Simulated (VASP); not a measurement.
# FeGe2 with PBEsol + U: from relaxation to properties, part 3 of 13

What structure does FeGe2 take at this level, and what are its properties? The start is a computed cell from the Materials Project.

VASP 6.6.1, plane waves and PAW; the level of theory is named at each step.

Still holding for the runs below: A U on the itinerant d states of such a compound is hard to justify; it moves the bands at the Fermi level and favours large moments.

So far. Step 2 (Magnetic order: ferromagnetic): The run ends ferromagnetic with a largest moment of 2.88 μB, and the mesh shows no gap. Step 3 (Magnetic order: antiferromagnetic within the cell): The energy lies +52.0 meV an atom from the first pattern. The run ends antiferromagnetic with a largest moment of 2.70 μB, and the mesh shows no gap.

## (4) Magnetic order: antiferromagnetic, q = (0, 0, 1/2)

Level of this step: PBEsol, DFT+U (Fe d 5 eV), spin-polarised from an antiferromagnetic start; plane waves and PAW (Fe, Ge_d) (VASP).

System of this step: FeGe2. The structure is tetragonal, space group I4/mcm (No. 140). Conventional cell: a = 5.919 Å, b = 5.919 Å, c = 4.903 Å, α = 90.00°, β = 90.00°, γ = 90.00°. Fe has 2 Fe at 2.45 Å and 8 Ge at 2.55 Å nearest. Ge has 4 Fe at 2.55 Å and 1 Ge at 2.59 Å nearest. Nearest to Ge lie 4 Fe at 2.55 Å and 1 Ge at 2.59 Å. Farther neighbours are not listed.

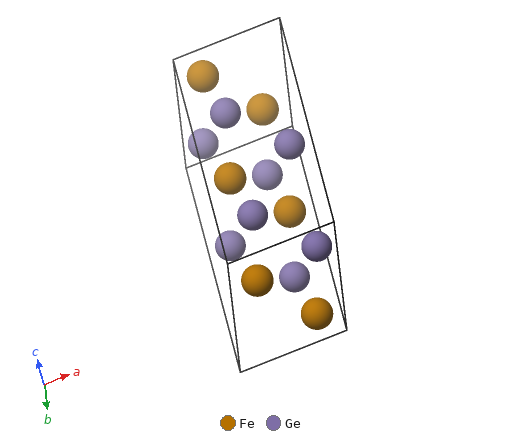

The cell of this step (iron orange, germanium purple). Some periodic images of atoms are drawn too.

Next, a pattern with opposite moments, which needs a doubled cell; q is given in the reciprocal vectors of the primitive cell.

Contents of INCAR:

```
SYSTEM = FeGe2
PREC = Accurate
ENCUT = 410
EDIFF = 1E-06
NELM = 100
ISMEAR = 0
SIGMA = 0.05
LREAL = .FALSE.
ALGO = Normal
GGA = PS
NBANDS = 95
ISPIN = 2
MAGMOM = 3 -3 3 -3 0 0 0 0 0 0 0 0
LDAU = .TRUE.
LDAUTYPE = 2
LDAUL = 2 -1
LDAUU = 5 0
LDAUJ = 0 0
LDAUPRINT = 1
LASPH = .TRUE.
LMAXMIX = 4
LORBIT = 11
LWAVE = .FALSE.
LCHARG = .FALSE.
KPAR = 8
ISIF = 2
```

Contents of POSCAR:

```
FeGe2
1.0
   -2.9595565636      2.9595565636      2.4514030100
    2.9595565636     -2.9595565636      2.4514030100
    5.9191131272      5.9191131272     -4.9028060200
Fe Ge
4 8
Direct
    0.7500000000      0.7500000000      0.0000000000
    0.7500000000      0.7500000000      0.5000000000
    0.2500000000      0.2500000000      0.0000000000
    0.2500000000      0.2500000000      0.5000000000
    0.1548926100      0.6548926100      0.4048926100
    0.1548926100      0.6548926100      0.9048926100
    0.3451073900      0.1548926100      0.2500000000
    0.3451073900      0.1548926100      0.7500000000
    0.6548926100      0.8451073900      0.2500000000
    0.6548926100      0.8451073900      0.7500000000
    0.8451073900      0.3451073900      0.0951073900
    0.8451073900      0.3451073900      0.5951073900
```

Contents of KPOINTS:

```
Automatic mesh
0
Gamma
6 6 6
0 0 0
```

The projector-augmented-wave data sets are Fe and Ge_d (PBE family, release 64).

The run is started by

```sh
$ mpirun -np 8 vasp_std
```

Output:

```text
[banner, memory and clock lines left out]
running    8 mpi-ranks, on    1 nodes
 distrk:  each k-point on    1 cores,    8 groups
 distr:  one band on    1 cores,    1 groups

 POSCAR found type information on POSCAR FeGe
 POSCAR found :  2 types and      12 ions
 [... a notice as in an earlier step ...]

 [... a notice as in an earlier step ...]

 LDA part: xc-table for (Slater+PW92), standard interpolation
 POSCAR, INCAR and KPOINTS ok, starting setup
 FFT: planning ... GRIDC
 FFT: planning ... GRID_SOFT
 FFT: planning ... GRID
 WAVECAR not read
 entering main loop
       N       E                     dE             d eps       ncg     rms          rms(c)
DAV:   1     0.168284553438E+04    0.16828E+04   -0.46937E+04 23322   0.372E+03
DAV:   2     0.342461785897E+03   -0.13404E+04   -0.12566E+04 19760   0.967E+02
DAV:   3    -0.222034835676E+02   -0.36467E+03   -0.33968E+03 19760   0.266E+02
DAV:   4    -0.626638988414E+02   -0.40460E+02   -0.38590E+02 22095   0.964E+01
DAV:   5    -0.642186499500E+02   -0.15548E+01   -0.15308E+01 22352   0.223E+01    0.286E+01
DAV:   6    -0.707942162184E+02   -0.65756E+01   -0.52478E+01 23673   0.718E+01    0.432E+01
DAV:   7    -0.596032936479E+02    0.11191E+02   -0.28732E+01 21507   0.542E+01    0.919E+00
DAV:   8    -0.601015703165E+02   -0.49828E+00   -0.35376E+00 24558   0.970E+00    0.623E+00
DAV:   9    -0.600922837976E+02    0.92865E-02   -0.74209E-01 24029   0.707E+00    0.200E+00
DAV:  10    -0.601492382260E+02   -0.56954E-01   -0.18027E-01 24396   0.273E+00    0.100E+00
DAV:  11    -0.601984300688E+02   -0.49192E-01   -0.58071E-02 24092   0.146E+00    0.709E-01
DAV:  12    -0.602597617556E+02   -0.61332E-01   -0.44658E-02 26248   0.187E+00    0.522E-01
DAV:  13    -0.602875776318E+02   -0.27816E-01   -0.38393E-02 23598   0.109E+00    0.381E-01
DAV:  14    -0.603042861921E+02   -0.16709E-01   -0.31981E-02 24285   0.809E-01    0.180E-01
DAV:  15    -0.603078295250E+02   -0.35433E-02   -0.10290E-02 22888   0.410E-01    0.180E-01
DAV:  16    -0.603085809581E+02   -0.75143E-03   -0.15190E-03 22760   0.165E-01    0.110E-01
DAV:  17    -0.603089839824E+02   -0.40302E-03   -0.76155E-04 24607   0.176E-01    0.403E-02
DAV:  18    -0.603090393121E+02   -0.55330E-04   -0.27496E-04 22075   0.116E-01    0.215E-02
DAV:  19    -0.603090494419E+02   -0.10130E-04   -0.21789E-05 21831   0.306E-02    0.110E-02
DAV:  20    -0.603090555348E+02   -0.60930E-05   -0.89025E-06 19708   0.248E-02    0.614E-03
DAV:  21    -0.603090578760E+02   -0.23412E-05   -0.61771E-06 18279   0.157E-02    0.407E-03
DAV:  22    -0.603090583952E+02   -0.51919E-06   -0.13993E-06 13917   0.669E-03
   1 F= -.60309058E+02 E0= -.60306663E+02  d E =-.479056E-02  mag=    -0.0000
```

Wall time 3.5 min (8 MPI ranks of Intel Xeon 6975P-C (Granite Rapids), shared host); peak memory 6.9 GiB; 24 min of CPU time.

OUTCAR, selected parts (step 4):

```text
  LATTYP: Found a base centered orthorhombic cell.
 ALAT       =     4.9028060200
 B/A-ratio  =     1.7073671745
 C/A-ratio  =     1.7073671745

 Subroutine GETGRP returns: Found  8 space group operations
 (whereof  4 operations were pure point group operations)

The static configuration has the point symmetry C_2h.
 The point group associated with its full space group is D_2h.

 Found     52 irreducible k-points:

   k-points           NKPTS =     52   k-points in BZ     NKDIM =     52   number of bands    NBANDS=     95

   dimension x,y,z NGX =    32 NGY =   32 NGZ =   64
   dimension x,y,z NGXF=    64 NGYF=   64 NGZF=  128

   ENCUT  =  410.0 eV  30.13 Ry    5.49 a.u.   8.01  8.01 16.02*2*pi/ulx,y,z

   NELECT =     144.0000    total number of electrons

atom =   1  type =  1  l = 2

 onsite density matrix

spin component  1

  0.9122  0.0000 -0.0007  0.0000 -0.0000
  0.0000  0.9277 -0.0000 -0.0049 -0.0000
 -0.0007 -0.0000  0.9260  0.0000 -0.0000
  0.0000 -0.0049  0.0000  0.9277  0.0000
 -0.0000 -0.0000 -0.0000  0.0000  0.8885

spin component  2

  0.2151  0.0000 -0.0152 -0.0000 -0.0000
  0.0000  0.1751  0.0000 -0.0083 -0.0000
 -0.0152  0.0000  0.6142 -0.0000 -0.0000
 -0.0000 -0.0083 -0.0000  0.1751  0.0000
 -0.0000 -0.0000 -0.0000  0.0000  0.6983

 occupancies and eigenvectors

  o =  0.1668  v =  0.0000  0.0000  0.0000  0.0000  0.0000 -0.0000  0.7071  0.0000  0.7071  0.0000      0.0000  0.0000  0.0000  0.0000  0.0000  0.0000  0.0000  0.0000  0.0000  0.0000
  o =  0.1833  v =  0.0000  0.0000  0.0000  0.0000  0.0000 -0.0000  0.7071  0.0000 -0.7071  0.0000      0.0000  0.0000  0.0000  0.0000  0.0000  0.0000  0.0000  0.0000  0.0000  0.0000
  o =  0.2145  v =  0.0000  0.0000  0.0000  0.0000  0.0000 -0.9993 -0.0000 -0.0379  0.0000  0.0000      0.0000  0.0000  0.0000  0.0000  0.0000  0.0000  0.0000  0.0000  0.0000  0.0000
  o =  0.6148  v =  0.0000  0.0000  0.0000  0.0000  0.0000 -0.0379 -0.0000  0.9993  0.0000 -0.0000      0.0000  0.0000  0.0000  0.0000  0.0000  0.0000  0.0000  0.0000  0.0000  0.0000
  o =  0.6983  v =  0.0000  0.0000  0.0000  0.0000  0.0000  0.0000 -0.0000  0.0000  0.0000  1.0000      0.0000  0.0000  0.0000  0.0000  0.0000  0.0000  0.0000  0.0000  0.0000  0.0000
  o =  0.8885  v = -0.0000 -0.0000 -0.0000  0.0000 -1.0000  0.0000  0.0000  0.0000  0.0000  0.0000      0.0000  0.0000  0.0000  0.0000  0.0000  0.0000  0.0000  0.0000  0.0000  0.0000
  o =  0.9122  v =  0.9987  0.0000  0.0518  0.0000 -0.0000  0.0000  0.0000  0.0000  0.0000  0.0000      0.0000  0.0000  0.0000  0.0000  0.0000  0.0000  0.0000  0.0000  0.0000  0.0000
  o =  0.9228  v =  0.0000 -0.7071 -0.0000 -0.7071 -0.0000  0.0000  0.0000  0.0000  0.0000  0.0000      0.0000  0.0000  0.0000  0.0000  0.0000  0.0000  0.0000  0.0000  0.0000  0.0000
  o =  0.9260  v = -0.0518 -0.0000  0.9987 -0.0000 -0.0000  0.0000  0.0000  0.0000  0.0000  0.0000      0.0000  0.0000  0.0000  0.0000  0.0000  0.0000  0.0000  0.0000  0.0000  0.0000
  o =  0.9326  v = -0.0000 -0.7071  0.0000  0.7071  0.0000  0.0000  0.0000  0.0000  0.0000  0.0000      0.0000  0.0000  0.0000  0.0000  0.0000  0.0000  0.0000  0.0000  0.0000  0.0000

atom =   2  type =  1  l = 2

 onsite density matrix

spin component  1

  0.2151  0.0000 -0.0152  0.0000  0.0000
  0.0000  0.1751  0.0000 -0.0083  0.0000
 -0.0152  0.0000  0.6142 -0.0000  0.0000
  0.0000 -0.0083 -0.0000  0.1751  0.0000
  0.0000  0.0000  0.0000  0.0000  0.6983

spin component  2

  0.9122 -0.0000 -0.0007 -0.0000 -0.0000
 -0.0000  0.9277 -0.0000 -0.0049  0.0000
 -0.0007 -0.0000  0.9260  0.0000  0.0000
 -0.0000 -0.0049  0.0000  0.9277  0.0000
 -0.0000  0.0000  0.0000  0.0000  0.8885

 occupancies and eigenvectors

  o =  0.1668  v =  0.0000  0.7071  0.0000  0.7071  0.0000  0.0000  0.0000  0.0000  0.0000  0.0000      0.0000  0.0000  0.0000  0.0000  0.0000  0.0000  0.0000  0.0000  0.0000  0.0000
  o =  0.1833  v = -0.0000 -0.7071 -0.0000  0.7071 -0.0000  0.0000  0.0000  0.0000  0.0000  0.0000      0.0000  0.0000  0.0000  0.0000  0.0000  0.0000  0.0000  0.0000  0.0000  0.0000
  o =  0.2145  v = -0.9993  0.0000 -0.0379 -0.0000 -0.0000  0.0000  0.0000  0.0000  0.0000  0.0000      0.0000  0.0000  0.0000  0.0000  0.0000  0.0000  0.0000  0.0000  0.0000  0.0000
  o =  0.6148  v = -0.0379 -0.0000  0.9993  0.0000  0.0000  0.0000  0.0000  0.0000  0.0000  0.0000      0.0000  0.0000  0.0000  0.0000  0.0000  0.0000  0.0000  0.0000  0.0000  0.0000
  o =  0.6983  v =  0.0000  0.0000  0.0000  0.0000 -1.0000  0.0000  0.0000  0.0000  0.0000  0.0000      0.0000  0.0000  0.0000  0.0000  0.0000  0.0000  0.0000  0.0000  0.0000  0.0000
  o =  0.8885  v =  0.0000  0.0000  0.0000  0.0000  0.0000 -0.0000  0.0000 -0.0000  0.0000  1.0000      0.0000  0.0000  0.0000  0.0000  0.0000  0.0000  0.0000  0.0000  0.0000  0.0000
  o =  0.9122  v =  0.0000  0.0000  0.0000  0.0000  0.0000 -0.9987  0.0000 -0.0518 -0.0000 -0.0000      0.0000  0.0000  0.0000  0.0000  0.0000  0.0000  0.0000  0.0000  0.0000  0.0000
  o =  0.9228  v =  0.0000  0.0000  0.0000  0.0000  0.0000 -0.0000 -0.7071  0.0000 -0.7071  0.0000      0.0000  0.0000  0.0000  0.0000  0.0000  0.0000  0.0000  0.0000  0.0000  0.0000
  o =  0.9260  v =  0.0000  0.0000  0.0000  0.0000  0.0000  0.0518 -0.0000 -0.9987 -0.0000 -0.0000      0.0000  0.0000  0.0000  0.0000  0.0000  0.0000  0.0000  0.0000  0.0000  0.0000
[...]
o =  0.8885  v =  0.0000  0.0000  0.0000  0.0000  0.0000 -0.0000 -0.0000  0.0000 -0.0000  1.0000      0.0000  0.0000  0.0000  0.0000  0.0000  0.0000  0.0000  0.0000  0.0000  0.0000
  o =  0.9122  v =  0.0000  0.0000  0.0000  0.0000  0.0000 -0.9987 -0.0000 -0.0518  0.0000  0.0000      0.0000  0.0000  0.0000  0.0000  0.0000  0.0000  0.0000  0.0000  0.0000  0.0000
  o =  0.9228  v =  0.0000  0.0000  0.0000  0.0000  0.0000  0.0000 -0.7071 -0.0000 -0.7071 -0.0000      0.0000  0.0000  0.0000  0.0000  0.0000  0.0000  0.0000  0.0000  0.0000  0.0000
  o =  0.9260  v =  0.0000  0.0000  0.0000  0.0000  0.0000 -0.0518 -0.0000  0.9987 -0.0000 -0.0000      0.0000  0.0000  0.0000  0.0000  0.0000  0.0000  0.0000  0.0000  0.0000  0.0000
  o =  0.9326  v =  0.0000  0.0000  0.0000  0.0000  0.0000 -0.0000 -0.7071  0.0000  0.7071  0.0000      0.0000  0.0000  0.0000  0.0000  0.0000  0.0000  0.0000  0.0000  0.0000  0.0000

 E-fermi :   8.0604

 spin component 1
 k-point     1 :       0.0000    0.0000    0.0000
  band No.  band energies     occupation
    ...
     69       5.6648      1.00000
     70       5.7286      1.00000
     71       5.7683      1.00000
     72       5.9261      1.00000
     73       7.9521      0.99891
     74       8.0714      0.37821
     75       8.2504      0.00000
     76       8.6081      0.00000
     77       8.9749      0.00000
     78       9.0100      0.00000
    ...

 k-point     2 :       0.1667   -0.0000    0.0000
  band No.  band energies     occupation
    ...
     69       6.1698      1.00000
     70       6.2845      1.00000
     71       6.5646      1.00000
     72       6.7848      1.00000
     73       7.9093      0.99999
     74       8.3864      0.00000
     75       8.7573      0.00000
     76       8.7985      0.00000
     77       8.9205      0.00000
     78       9.3111      0.00000
    ...

 k-point     3 :       0.3333   -0.0000    0.0000
  band No.  band energies     occupation
    ...
     68       6.6310      1.00000
     69       6.8091      1.00000
     70       7.2234      1.00000
     71       7.3231      1.00000
     72       7.8127      1.00000
     73       8.0936      0.17389
     74       8.6154      0.00000
     75       9.2061      0.00000
     76       9.4777      0.00000
     77       9.7256      0.00000
    ...

 k-point     4 :       0.5000   -0.0000    0.0000
  band No.  band energies     occupation
    ...
     68       6.8110      1.00000
     69       7.3346      1.00000
     70       7.3346      1.00000
     71       7.8901      1.00000
     72       7.8901      1.00000
     73       9.0058      0.00000
     74       9.0059      0.00000
     75       9.4579      0.00000
     76       9.4579      0.00000
     77      10.0231      0.00000
    ...

  Total        5.5653317      5.5653317      5.6623356     -0.9785061      0.0000000      0.0000000
  in kB       51.9091175     51.9091175     52.8138954     -9.1267491      0.0000000      0.0000000
  external PRESSURE =      52.2107102 kB  Pullay stress =       0.0000000 kB

  energy-cutoff  :      410.00
  volume of cell :      171.77
      direct lattice vectors                 reciprocal lattice vectors
    -2.959556564  2.959556564  2.451403010     0.000000000  0.168944228  0.203964831
     2.959556564 -2.959556564  2.451403010     0.168944228  0.000000000  0.203964831
     5.919113127  5.919113127 -4.902806020     0.084472114  0.084472114  0.000000000

 POSITION                                       TOTAL-FORCE (eV/Angst)
 -----------------------------------------------------------------------------------
      0.00000      0.00000      3.67710        -0.000000     -0.000000     -0.000000
      2.95956      2.95956      1.22570        -0.000000     -0.000000     -0.000000
      0.00000      0.00000      1.22570        -0.000000     -0.000000     -0.000000
      2.95956      2.95956     -1.22570        -0.000000     -0.000000     -0.000000
      3.87638      0.91683      0.00000         0.045141      0.045141      0.000000
      6.83594      3.87638     -2.45140         0.045141      0.045141      0.000000
      0.91683      2.04273      0.00000        -0.092838      0.092838     -0.000000
      3.87638      5.00229     -2.45140        -0.092838      0.092838     -0.000000
      2.04273      0.91683      2.45140         0.092838     -0.092838     -0.000000
      5.00229      3.87638      0.00000         0.092838     -0.092838     -0.000000
     -0.91683      2.04273      2.45140        -0.045141     -0.045141     -0.000000
      2.04273      5.00229     -0.00000        -0.045141     -0.045141     -0.000000
 -----------------------------------------------------------------------------------
    total drift:                               -0.000000     -0.000000      0.000000

  FREE ENERGIE OF THE ION-ELECTRON SYSTEM (eV)
  ---------------------------------------------------
  free  energy   TOTEN  =       -60.3090583952 eV

  energy  without entropy=      -60.3042678335  energy(sigma->0) =      -60.30666311

 total charge
# of ion       s       p       d       tot
------------------------------------------
    1        0.427   0.546   6.428   7.401
    2        0.427   0.546   6.428   7.401
    3        0.427   0.546   6.428   7.401
    4        0.427   0.546   6.428   7.401
    5        1.181   1.121  10.059  12.362
    6        1.181   1.121  10.059  12.362
    7        1.177   1.118  10.061  12.356
    8        1.177   1.118  10.061  12.356
    9        1.177   1.118  10.061  12.356
   10        1.177   1.118  10.061  12.356
   11        1.181   1.121  10.059  12.362
   12        1.181   1.121  10.059  12.362
--------------------------------------------------
tot         11.141  11.142 106.189 128.473

 magnetization (x)
# of ion       s       p       d       tot
------------------------------------------
    1        0.011   0.016   2.702   2.729
    2       -0.011  -0.016  -2.702  -2.729
    3        0.011   0.016   2.702   2.729
    4       -0.011  -0.016  -2.702  -2.729
    5       -0.007   0.097   0.001   0.092
    6        0.007  -0.097  -0.001  -0.092
    7        0.000   0.000   0.000   0.000
    8        0.000   0.000   0.000   0.000
    9        0.000   0.000   0.000   0.000
   10        0.000   0.000   0.000   0.000
   11        0.007  -0.097  -0.001  -0.092
   12       -0.007   0.097   0.001   0.092
--------------------------------------------------
tot          0.000   0.000   0.000   0.000

[... 6 further parts left out ...]
```

At this level the cell is under a pressure of 5.2 GPa, so at these settings it is away from equilibrium.

This step gave:

```yaml
scf_cycles: 22
electrons: 144
bands: 95
irreducible_k_points: 52
symmetry_operations: 8
free_energy_toten: -60.3091 eV
energy_at_zero_smearing: -60.3067 eV
fermi_energy: 8.060 eV
pressure: 5.221 GPa
```

Spin moment in the PAW sphere by atom:

```csv
atom,spin moment in the PAW sphere (μB)
Fe1,2.73
Fe2,-2.73
Fe3,2.73
Fe4,-2.73
Ge5,0.09
Ge6,-0.09
Ge7,0.00
Ge8,0.00
Ge9,0.00
Ge10,0.00
Ge11,-0.09
Ge12,0.09
```

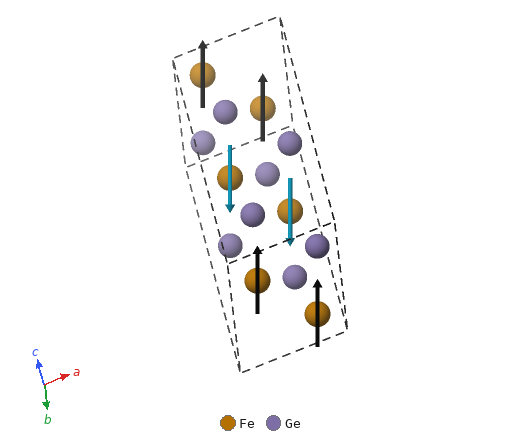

Spin moment in the PAW sphere as arrows, the longest 2.73 μB. Up and down stand for the sign. Arrows give size and sign along the axis of quantisation, drawn up and down the page. The two directions have two colours. Some periodic images of atoms are drawn too.

Force by atom:

```csv
atom,x (eV/Å),y (eV/Å),z (eV/Å),size
Fe1,0.000,0.000,0.000,0.000
Fe2,0.000,0.000,0.000,0.000
Fe3,0.000,0.000,0.000,0.000
Fe4,0.000,0.000,0.000,0.000
Ge5,0.045,0.045,0.000,0.064
Ge6,0.045,0.045,0.000,0.064
Ge7,-0.093,0.093,0.000,0.131
Ge8,-0.093,0.093,0.000,0.131
Ge9,0.093,-0.093,0.000,0.131
Ge10,0.093,-0.093,0.000,0.131
Ge11,-0.045,-0.045,0.000,0.064
Ge12,-0.045,-0.045,0.000,0.064
```

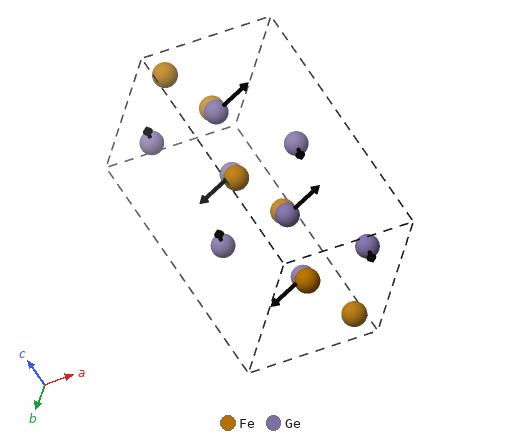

Force as arrows, the longest 0.131 eV/Å. Some periodic images of atoms are drawn too.

The energy lies -40.6 meV an atom from the first pattern. The run ends antiferromagnetic with a largest moment of 2.73 μB, and the mesh shows no gap.

[end of part 3 of 13]

[Lines on the potential files, build, host, timing and source positions are cut from VASP's logs without a mark.]

[Logs are printed without paths, hosts, clocks, repeated set-up lines and the standing remarks that a program may print on its own settings, such as how far it seeks lower states.]

[Hosts, paths, dates, database ids (printed as entryN), source tags and the programs' standing remarks are cut or masked in the printed files.]

[A measured line is paired with the nearest computed mode of its activity, which favours agreement.]

[In band tables of VASP the shares of atoms and orbitals are scaled to a sum of 1 inside the atoms' spheres.]
